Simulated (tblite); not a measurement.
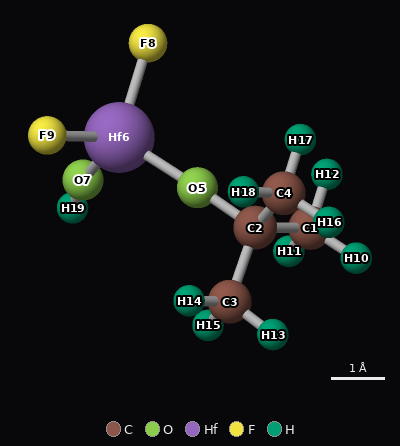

Fig. 1: The structure as given in the input (ball-and-stick view, seen at a tilt; atoms are numbered from 1 in the order of the input). Sticks mark near contacts. Bond lengths as drawn: C–C 1.52 Å, C–H 1.09 Å, C–O 1.41 Å, F–Hf 1.92 Å, Hf–O 1.90 to 1.92 Å and H–O 0.95 Å.

## Geometry relaxation, with input and output: C₄H₁₀F₂HfO₂ (part 1 of 2)

System: C₄H₁₀F₂HfO₂, SMILES CC(C)(C)[O][Hf]([OH])([F])[F].
Method: GFN1-xTB, R-SCC, GBSA solvent cs2 (tblite 0.8.0).

The run did not end well. The geometry comes from this level: PBE0-D4/def2-TZVP.

**The input (xtb_job.py)**
```python
"""GFN1-xTB geometry optimisation with ASE"""
import json
import numpy as np
from ase import Atoms
from tblite.ase import TBLite
from ase.units import kcal, mol as mol_
from ase.units import Debye
from ase.optimize import MDMin

mol = Atoms(
    symbols=["C", "C", "C", "C", "O", "Hf", "O", "F", "F", "H", "H", "H", "H", "H", "H", "H", "H", "H", "H"],
    positions=[
        [-1.067100, -1.348000, 0.607000],
        [0.192100, -0.497500, 0.532200],
        [0.311300, 0.401500, 1.753800],
        [1.427400, -1.372400, 0.382100],
        [0.099200, 0.325500, -0.611600],
        [-0.116600, 1.473200, -2.111900],
        [-1.675300, 2.575500, -1.939500],
        [-0.267100, 0.394000, -3.692300],
        [1.440800, 2.585400, -2.261700],
        [-1.039200, -2.006500, 1.478000],
        [-1.951200, -0.711200, 0.685300],
        [-1.161700, -1.965100, -0.289000],
        [0.389600, -0.193100, 2.666600],
        [1.199600, 1.032000, 1.675600],
        [-0.566300, 1.046500, 1.837400],
        [1.543200, -2.030300, 1.246200],
        [1.347400, -1.990700, -0.514500],
        [2.322700, -0.753000, 0.297200],
        [-2.470600, 3.029900, -1.684700],
    ],
)
start = mol.get_positions()

mol.calc = TBLite(
    method="GFN1-xTB",
    multiplicity=1,
    solvation=("gbsa", "cs2"),
    verbosity=0,
)
opt = MDMin(mol, trajectory="opt.traj", logfile="-")
done = opt.run(fmax=0.02, steps=300)
print("converged:", done, "after", opt.nsteps, "steps")
print(f"Potential energy: {mol.get_potential_energy() / (kcal / mol_):.6f} kcal/mol")
print(f"Dipole: {np.linalg.norm(mol.get_dipole_moment()) / Debye:.4f} D")
print("Charges:", np.round(mol.get_charges(), 4))
print("Final positions (angstrom):")
for a in mol:
    print(f"{a.symbol:<2} {a.x:12.6f} {a.y:12.6f} {a.z:12.6f}")
print(f"largest displacement {np.linalg.norm(mol.positions - start, axis=1).max():.4f} angstrom")
json.dump(dict(energy=mol.get_potential_energy(), forces=mol.get_forces().tolist(), dipole=mol.get_dipole_moment().tolist(), charges=mol.get_charges().tolist(),
               symbols=mol.get_chemical_symbols(), start=start.tolist(), final=mol.positions.tolist(), success=bool(done)), open("results.json", "w"))
```

Launch command:
```bash
python xtb_job.py
```

**The program's output**
```
Step     Time          Energy          fmax
MDMin:    0 19:38:10     -950.655749        1.320185
MDMin:    1 19:38:10     -950.714274        1.102235
MDMin:    2 19:38:10     -950.697490        3.502580
MDMin:    3 19:38:10     -950.411389        5.697622
MDMin:    4 19:38:10     -950.567428        6.020099
MDMin:    5 19:38:10     -950.458512        5.101661
MDMin:    6 19:38:10     -950.709928        3.591339
MDMin:    7 19:38:10     -950.697247        3.074516
MDMin:    8 19:38:10     -950.751943        2.966942
MDMin:    9 19:38:10     -950.732359        2.820555
MDMin:   10 19:38:10     -950.758831        2.924121
MDMin:   11 19:38:10     -950.729161        2.991824
MDMin:   12 19:38:10     -950.747230        3.285862
MDMin:   13 19:38:10     -950.686097        3.646868
MDMin:   14 19:38:10     -950.717221        3.973696
MDMin:   15 19:38:10     -950.627039        4.293499
MDMin:   16 19:38:10     -950.712535        4.047128
MDMin:   17 19:38:10     -950.658473        3.919223
MDMin:   18 19:38:10     -950.732652        3.662311
MDMin:   19 19:38:10     -950.690383        3.581112
MDMin:   20 19:38:10     -950.743610        3.462525
MDMin:   21 19:38:10     -950.704772        3.434946
MDMin:   22 19:38:10     -950.748514        3.379449
MDMin:   23 19:38:10     -950.710643        3.381124
MDMin:   24 19:38:10     -950.750708        3.348858
MDMin:   25 19:38:10     -950.713035        3.363918
MDMin:   26 19:38:10     -950.751599        3.343542
MDMin:   27 19:38:10     -950.713310        3.370136
MDMin:   28 19:38:10     -950.751494        3.358173
MDMin:   29 19:38:10     -950.711949        3.394801
MDMin:   30 19:38:10     -950.751076        3.377290
MDMin:   31 19:38:10     -950.711672        3.401540
MDMin:   32 19:38:10     -950.752060        3.362590
MDMin:   33 19:38:10     -950.713805        3.375893
MDMin:   34 19:38:10     -950.753363        3.340752
MDMin:   35 19:38:10     -950.715690        3.354585
MDMin:   36 19:38:10     -950.754413        3.323929
MDMin:   37 19:38:10     -950.717150        3.338542
MDMin:   38 19:38:10     -950.755242        3.311236
MDMin:   39 19:38:10     -950.718286        3.326210
MDMin:   40 19:38:10     -950.755915        3.301267
MDMin:   41 19:38:10     -950.719208        3.316190
MDMin:   42 19:38:10     -950.756485        3.292983
MDMin:   43 19:38:10     -950.719991        3.307599
MDMin:   44 19:38:10     -950.756982        3.285781
MDMin:   45 19:38:10     -950.720678        3.299954
MDMin:   46 19:38:10     -950.757424        3.279335
MDMin:   47 19:38:10     -950.721294        3.293011
MDMin:   48 19:38:10     -950.757822        3.273482
MDMin:   49 19:38:10     -950.721851        3.286654
MDMin:   50 19:38:10     -950.758181        3.268144
MDMin:   51 19:38:10     -950.722357        3.280830
MDMin:   52 19:38:10     -950.758506        3.263285
MDMin:   53 19:38:10     -950.722815        3.275511
MDMin:   54 19:38:10     -950.758799        3.258881
MDMin:   55 19:38:10     -950.723228        3.270680
MDMin:   56 19:38:10     -950.759063        3.254916
MDMin:   57 19:38:10     -950.723601        3.266320
MDMin:   58 19:38:10     -950.759299        3.251374
MDMin:   59 19:38:11     -950.723934        3.262410
MDMin:   60 19:38:11     -950.759510        3.248232
MDMin:   61 19:38:11     -950.724231        3.258930
MDMin:   62 19:38:11     -950.759698        3.245472
MDMin:   63 19:38:11     -950.724494        3.255856
MDMin:   64 19:38:11     -950.759864        3.243068
MDMin:   65 19:38:11     -950.724726        3.253160
MDMin:   66 19:38:11     -950.760011        3.240998
MDMin:   67 19:38:11     -950.724930        3.250819
MDMin:   68 19:38:11     -950.760140        3.239240
MDMin:   69 19:38:11     -950.725107        3.248808
MDMin:   70 19:38:11     -950.760252        3.237770
MDMin:   71 19:38:11     -950.725260        3.247103
MDMin:   72 19:38:11     -950.760350        3.236570
MDMin:   73 19:38:11     -950.725390        3.245682
MDMin:   74 19:38:11     -950.760433        3.235618
MDMin:   75 19:38:11     -950.725501        3.244524
MDMin:   76 19:38:11     -950.760504        3.234913
MDMin:   77 19:38:11     -950.725591        3.243626
MDMin:   78 19:38:11     -950.760558        3.234555
MDMin:   79 19:38:11     -950.725653        3.243096
MDMin:   80 19:38:11     -950.760597        3.234472
MDMin:   81 19:38:11     -950.725681        3.243045
MDMin:   82 19:38:11     -950.760613        3.234911
MDMin:   83 19:38:11     -950.725668        3.243532
MDMin:   84 19:38:11     -950.760612        3.235681
MDMin:   85 19:38:11     -950.725648        3.244080
MDMin:   86 19:38:11     -950.760621        3.236189
MDMin:   87 19:38:11     -950.725669        3.244028
MDMin:   88 19:38:11     -950.760658        3.236016
MDMin:   89 19:38:11     -950.725727        3.243506
MDMin:   90 19:38:11     -950.760692        3.235899
MDMin:   91 19:38:11     -950.725754        3.243449
MDMin:   92 19:38:11     -950.760691        3.236589
MDMin:   93 19:38:11     -950.725686        3.244738
MDMin:   94 19:38:11     -950.760632        3.238637
MDMin:   95 19:38:11     -950.725527        3.247216
MDMin:   96 19:38:11     -950.760553        3.241079
MDMin:   97 19:38:11     -950.725411        3.249008
MDMin:   98 19:38:11     -950.760543        3.241846
MDMin:   99 19:38:11     -950.725467        3.248392
MDMin:  100 19:38:11     -950.760601        3.241053
MDMin:  101 19:38:11     -950.725546        3.247598
MDMin:  102 19:38:11     -950.760635        3.240838
MDMin:  103 19:38:11     -950.725581        3.247474
MDMin:  104 19:38:11     -950.760624        3.241715
MDMin:  105 19:38:11     -950.725463        3.249489
MDMin:  106 19:38:11     -950.760512        3.244925
MDMin:  107 19:38:11     -950.725180        3.253709
MDMin:  108 19:38:11     -950.760357        3.249054
MDMin:  109 19:38:11     -950.724951        3.257002
MDMin:  110 19:38:11     -950.760316        3.250398
MDMin:  111 19:38:11     -950.725021        3.256091
MDMin:  112 19:38:11     -950.760395        3.249040
MDMin:  113 19:38:11     -950.725138        3.254792
MDMin:  114 19:38:11     -950.760442        3.248471
MDMin:  115 19:38:11     -950.725193        3.254428
MDMin:  116 19:38:11     -950.760443        3.249004
MDMin:  117 19:38:11     -950.725120        3.255844
MDMin:  118 19:38:11     -950.760351        3.251689
MDMin:  119 19:38:11     -950.724855        3.259862
MDMin:  120 19:38:11     -950.760180        3.256165
MDMin:  121 19:38:11     -950.724548        3.264284
MDMin:  122 19:38:11     -950.760071        3.259080
MDMin:  123 19:38:11     -950.724513        3.264801
MDMin:  124 19:38:11     -950.760133        3.258014
MDMin:  125 19:38:11     -950.724643        3.263238
MDMin:  126 19:38:11     -950.760190        3.257191
MDMin:  127 19:38:11     -950.724714        3.262652
MDMin:  128 19:38:11     -950.760205        3.257364
MDMin:  129 19:38:11     -950.724689        3.263405
MDMin:  130 19:38:11     -950.760140        3.259393
MDMin:  131 19:38:11     -950.724460        3.266965
MDMin:  132 19:38:11     -950.759967        3.263914
MDMin:  133 19:38:11     -950.724100        3.272159
MDMin:  134 19:38:11     -950.759801        3.268132
MDMin:  135 19:38:11     -950.723931        3.274527
MDMin:  136 19:38:11     -950.759827        3.267835
MDMin:  137 19:38:11     -950.724078        3.272625
MDMin:  138 19:38:11     -950.759898        3.266654
MDMin:  139 19:38:11     -950.724173        3.271689
MDMin:  140 19:38:11     -950.759928        3.266435
MDMin:  141 19:38:11     -950.724199        3.271737
MDMin:  142 19:38:11     -950.759900        3.267590
MDMin:  143 19:38:11     -950.724037        3.274400
MDMin:  144 19:38:11     -950.759746        3.271654
MDMin:  145 19:38:11     -950.723663        3.279840
MDMin:  146 19:38:11     -950.759538        3.276871
MDMin:  147 19:38:11     -950.723360        3.284074
MDMin:  148 19:38:11     -950.759480        3.278500
MDMin:  149 19:38:11     -950.723441        3.282966
MDMin:  150 19:38:12     -950.759568        3.276840
MDMin:  151 19:38:12     -950.723575        3.281444
MDMin:  152 19:38:12     -950.759619        3.276124
MDMin:  153 19:38:12     -950.723634        3.281036
MDMin:  154 19:38:12     -950.759620        3.276559
MDMin:  155 19:38:12     -950.723570        3.282331
MDMin:  156 19:38:12     -950.759528        3.279179
MDMin:  157 19:38:12     -950.723292        3.286515
MDMin:  158 19:38:12     -950.759337        3.284012
MDMin:  159 19:38:12     -950.722933        3.291610
MDMin:  160 19:38:12     -950.759195        3.287611
MDMin:  161 19:38:12     -950.722844        3.292814
MDMin:  162 19:38:12     -950.759246        3.286702
MDMin:  163 19:38:12     -950.722987        3.291032
MDMin:  164 19:38:12     -950.759310        3.285663
MDMin:  165 19:38:12     -950.723071        3.290274
MDMin:  166 19:38:12     -950.759333        3.285573
MDMin:  167 19:38:12     -950.723079        3.290546
MDMin:  168 19:38:12     -950.759290        3.287024
MDMin:  169 19:38:12     -950.722886        3.293594
MDMin:  170 19:38:12     -950.759123        3.291340
MDMin:  171 19:38:12     -950.722503        3.299094
MDMin:  172 19:38:12     -950.758923        3.296283
MDMin:  173 19:38:12     -950.722242        3.302677
MDMin:  174 19:38:12     -950.758899        3.297061
MDMin:  175 19:38:12     -950.722357        3.301126
MDMin:  176 19:38:12     -950.758982        3.295527
MDMin:  177 19:38:12     -950.722479        3.299793
MDMin:  178 19:38:12     -950.759025        3.294960
MDMin:  179 19:38:12     -950.722526        3.299534
MDMin:  180 19:38:12     -950.759017        3.295568
MDMin:  181 19:38:12     -950.722436        3.301148
MDMin:  182 19:38:12     -950.758910        3.298470
MDMin:  183 19:38:12     -950.722140        3.305526
MDMin:  184 19:38:12     -950.758720        3.303229
MDMin:  185 19:38:12     -950.721805        3.310212
MDMin:  186 19:38:12     -950.758605        3.306139
MDMin:  187 19:38:12     -950.721784        3.310469
MDMin:  188 19:38:12     -950.758673        3.304840
MDMin:  189 19:38:12     -950.721916        3.308890
MDMin:  190 19:38:12     -950.758727        3.303991
MDMin:  191 19:38:12     -950.721984        3.308327
MDMin:  192 19:38:12     -950.758741        3.304083
MDMin:  193 19:38:12     -950.721967        3.308929
MDMin:  194 19:38:12     -950.758682        3.305877
MDMin:  195 19:38:12     -950.721748        3.312264
MDMin:  196 19:38:12     -950.758511        3.310197
MDMin:  197 19:38:12     -950.721387        3.317385
MDMin:  198 19:38:12     -950.758340        3.314398
MDMin:  199 19:38:12     -950.721204        3.319861
MDMin:  200 19:38:12     -950.758360        3.314153
MDMin:  201 19:38:12     -950.721348        3.317977
MDMin:  202 19:38:12     -950.758429        3.312931
MDMin:  203 19:38:12     -950.721443        3.317010
MDMin:  204 19:38:12     -950.758459        3.312641
MDMin:  205 19:38:12     -950.721470        3.317001
MDMin:  206 19:38:12     -950.758436        3.313561
MDMin:  207 19:38:12     -950.721337        3.319182
MDMin:  208 19:38:12     -950.758305        3.316973
MDMin:  209 19:38:12     -950.721010        3.323884
MDMin:  210 19:38:12     -950.758118        3.321575
MDMin:  211 19:38:12     -950.720726        3.327785
MDMin:  212 19:38:12     -950.758054        3.323241
MDMin:  213 19:38:12     -950.720785        3.326961
MDMin:  214 19:38:12     -950.758131        3.321763
MDMin:  215 19:38:12     -950.720904        3.325601
MDMin:  216 19:38:12     -950.758176        3.321114
MDMin:  217 19:38:12     -950.720957        3.325238
MDMin:  218 19:38:12     -950.758177        3.321462
MDMin:  219 19:38:12     -950.720903        3.326315
MDMin:  220 19:38:12     -950.758097        3.323694
MDMin:  221 19:38:12     -950.720658        3.329948
MDMin:  222 19:38:12     -950.757927        3.327910
MDMin:  223 19:38:12     -950.720336        3.334436
MDMin:  224 19:38:12     -950.757799        3.331064
MDMin:  225 19:38:12     -950.720257        3.335470
MDMin:  226 19:38:12     -950.757845        3.330232
MDMin:  227 19:38:12     -950.720384        3.333890
MDMin:  228 19:38:12     -950.757901        3.329303
MDMin:  229 19:38:12     -950.720458        3.333217
MDMin:  230 19:38:12     -950.757920        3.329213
MDMin:  231 19:38:12     -950.720466        3.333432
MDMin:  232 19:38:12     -950.757884        3.330408
MDMin:  233 19:38:12     -950.720301        3.335989
MDMin:  234 19:38:12     -950.757741        3.334051
MDMin:  235 19:38:12     -950.719971        3.340665
MDMin:  236 19:38:12     -950.757568        3.338245
MDMin:  237 19:38:12     -950.719746        3.343698
MDMin:  238 19:38:12     -950.757549        3.338844
MDMin:  239 19:38:12     -950.719848        3.342325
MDMin:  240 19:38:13     -950.757620        3.337530
MDMin:  241 19:38:13     -950.719952        3.341190
MDMin:  242 19:38:13     -950.757656        3.337053
MDMin:  243 19:38:13     -950.719992        3.340983
MDMin:  244 19:38:13     -950.757648        3.337580
MDMin:  245 19:38:13     -950.719913        3.342372
MDMin:  246 19:38:13     -950.757555        3.340053
MDMin:  247 19:38:13     -950.719656        3.346094
MDMin:  248 19:38:13     -950.757392        3.344057
MDMin:  249 19:38:13     -950.719373        3.349986
MDMin:  250 19:38:13     -950.757299        3.346379
MDMin:  251 19:38:13     -950.719370        3.349993
MDMin:  252 19:38:13     -950.757361        3.345181
MDMin:  253 19:38:13     -950.719481        3.348690
MDMin:  254 19:38:13     -950.757405        3.344503
MDMin:  255 19:38:13     -950.719535        3.348260
MDMin:  256 19:38:13     -950.757413        3.344646
MDMin:  257 19:38:13     -950.719511        3.348890
MDMin:  258 19:38:13     -950.757356        3.346284
MDMin:  259 19:38:13     -950.719315        3.351812
MDMin:  260 19:38:13     -950.757209        3.349933
MDMin:  261 19:38:13     -950.719014        3.355997
MDMin:  262 19:38:13     -950.757076        3.353188
MDMin:  263 19:38:13     -950.718890        3.357630
MDMin:  264 19:38:13     -950.757101        3.352760
MDMin:  265 19:38:13     -950.719010        3.356096
MDMin:  266 19:38:13     -950.757157        3.351795
MDMin:  267 19:38:13     -950.719086        3.355352
MDMin:  268 19:38:13     -950.757179        3.351609
MDMin:  269 19:38:13     -950.719104        3.355399
MDMin:  270 19:38:13     -950.757156        3.352452
MDMin:  271 19:38:13     -950.718981        3.357356
MDMin:  272 19:38:13     -950.757039        3.355428
MDMin:  273 19:38:13     -950.718697        3.361374
MDMin:  274 19:38:13     -950.756882        3.359238
MDMin:  275 19:38:13     -950.718470        3.364433
MDMin:  276 19:38:13     -950.756843        3.360284
MDMin:  277 19:38:13     -950.718537        3.363509
MDMin:  278 19:38:13     -950.756907        3.359056
MDMin:  279 19:38:13     -950.718636        3.362406
MDMin:  280 19:38:13     -950.756943        3.358553
MDMin:  281 19:38:13     -950.718677        3.362145
MDMin:  282 19:38:13     -950.756941        3.358905
MDMin:  283 19:38:13     -950.718622        3.363153
MDMin:  284 19:38:13     -950.756868        3.360859
MDMin:  285 19:38:13     -950.718410        3.366233
MDMin:  286 19:38:13     -950.756727        3.364318
MDMin:  287 19:38:13     -950.718152        3.369778
MDMin:  288 19:38:13     -950.756633        3.366635
MDMin:  289 19:38:13     -950.718117        3.370212
MDMin:  290 19:38:13     -950.756679        3.365764
MDMin:  291 19:38:13     -950.718219        3.368980
MDMin:  292 19:38:13     -950.756722        3.365077
MDMin:  293 19:38:13     -950.718274        3.368507
MDMin:  294 19:38:13     -950.756735        3.365068
MDMin:  295 19:38:13     -950.718272        3.368800
MDMin:  296 19:38:13     -950.756697        3.366221
MDMin:  297 19:38:13     -950.718119        3.371103
MDMin:  298 19:38:13     -950.756572        3.369336
MDMin:  299 19:38:13     -950.717843        3.374936
MDMin:  300 19:38:13     -950.756437        3.372579
converged: False after 300 steps
Potential energy: -21924.964474 kcal/mol
Dipole: 5.6730 D
Charges: [-0.1046  0.2653 -0.1046 -0.1039 -0.5681  1.4449 -0.7081 -0.4581 -0.4581
  0.0356  0.0475  0.0492  0.0356  0.0492  0.0474  0.0341  0.0485  0.0485
  0.3997]
Final positions (angstrom):
C     -1.073751    -1.362934     0.607581
C      0.202069    -0.512469     0.543432
C      0.318092     0.404965     1.768121
C      1.449375    -1.390748     0.385641
O      0.109302     0.305945    -0.592303
Hf    -0.157196     1.446947    -2.022195
O     -1.681154     2.613314    -1.990152
F     -0.223450     0.507892    -3.603100
F      1.326738     2.497480    -2.304869
H     -1.062802    -2.020517     1.474996
H     -1.941522    -0.703040     0.664771
H     -1.151420    -1.962787    -0.300737
H      0.390665    -0.175262     2.686277
H      1.205427     1.031637     1.664367
H     -0.560917     1.050487     1.816563
H      1.571194    -2.050622     1.242879
H      1.354321    -1.988480    -0.521782
H      2.328391    -0.751756     0.292115
H     -2.445163     3.055646    -1.755404
largest displacement 0.1511 angstrom
```

**Trajectory as extended XYZ (Å, eV, eV/Å), 12 of the 301 frames kept, from step=0 to step=300**
```
19
Properties=species:S:1:pos:R:3:forces:R:3 step=0 energy=-950.65575
C    -1.0671   -1.3480    0.6070   -0.4176  -0.3228   0.0965
C     0.1921   -0.4975    0.5322   -0.0149   0.2876  -0.4164
C     0.3113    0.4015    1.7538    0.0375   0.2523   0.4700
C     1.4274   -1.3724    0.3821    0.4169  -0.3419   0.0172
O     0.0992    0.3255   -0.6116   -0.0082   0.3572  -0.5394
Hf   -0.1166    1.4732   -2.1119   -0.0394  -0.1264   0.2408
O    -1.6753    2.5755   -1.9395    1.1036  -0.6429  -0.3341
F    -0.2671    0.3940   -3.6923    0.1401   0.6351   0.7772
F     1.4408    2.5854   -2.2617   -0.8192  -0.5954  -0.0266
H    -1.0392   -2.0065    1.4780    0.0271   0.0526  -0.0474
H    -1.9512   -0.7112    0.6853    0.0566   0.0354  -0.0445
H    -1.1617   -1.9651   -0.2890    0.0342   0.0637  -0.0208
H     0.3896   -0.1931    2.6666   -0.0062   0.0087  -0.0727
H     1.1996    1.0320    1.6756   -0.0273  -0.0133  -0.0708
H    -0.5663    1.0465    1.8374    0.0163  -0.0142  -0.0761
H     1.5432   -2.0303    1.2462   -0.0320   0.0519  -0.0401
H     1.3474   -1.9907   -0.5145   -0.0386   0.0678  -0.0082
H     2.3227   -0.7530    0.2972   -0.0613   0.0381  -0.0278
H    -2.4706    3.0299   -1.6847   -0.3674   0.2067   0.1231
```

The tblite run behind this (19 atoms in its input) lasted 3.9 s of wall time on one thread of Arm Neoverse V2. The host was shared, so the time is rough.
